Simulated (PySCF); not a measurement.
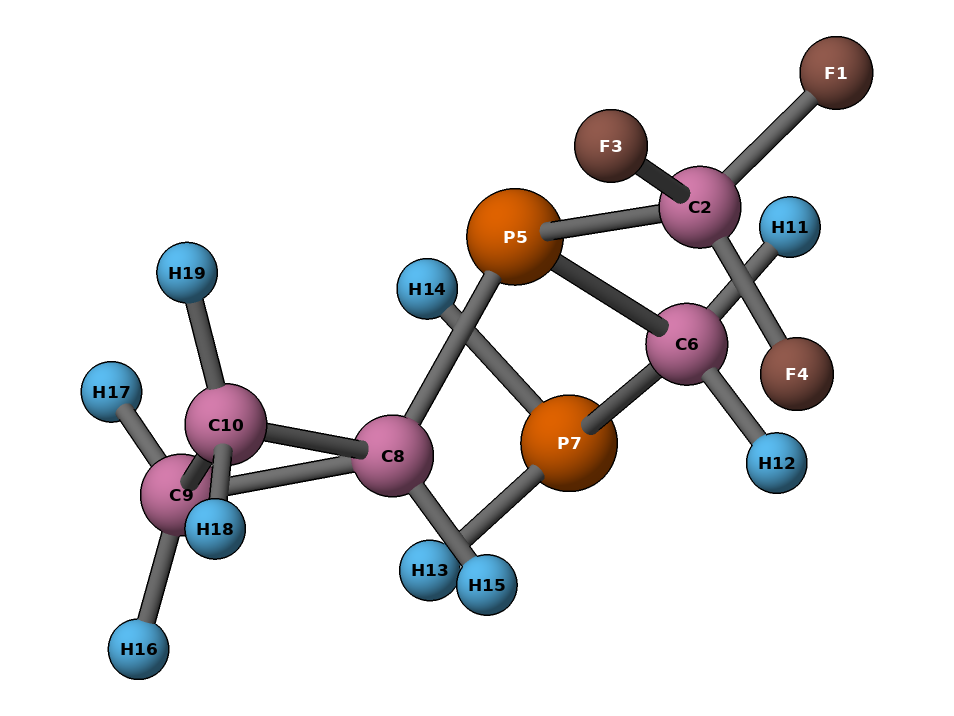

The questions are on ESP-fitted charges. The computed structure is the end point of a PBE0-D3(BJ)/def2-SVP optimisation. No frequency run is at hand to confirm it as a minimum. Properties computed with PBE0/pcSseg-1, gas phase (PySCF 2.14.0).

Which atom carries the highest charge (most positive or least negative)?

C2 (0.60 e).

And the lowest?

P7 (−0.36 e).

List the ESP-fitted charges.

```csv
atom,value (e)
F1,−0.20
C2,0.60
F3,−0.18
F4,−0.23
P5,−0.29
C6,0.02
P7,−0.36
C8,−0.06
C9,−0.27
C10,−0.34
H11,0.13
H12,0.09
H13,0.14
H14,0.15
H15,0.17
H16,0.13
H17,0.15
H18,0.16
H19,0.19
```

The PBE0/pcSseg-1 NMR shielding run behind this (19 atoms in its input) took 36 s on one thread of Intel Xeon 6975P-C, with a peak memory of 1.1 GiB. The host was shared with other jobs.
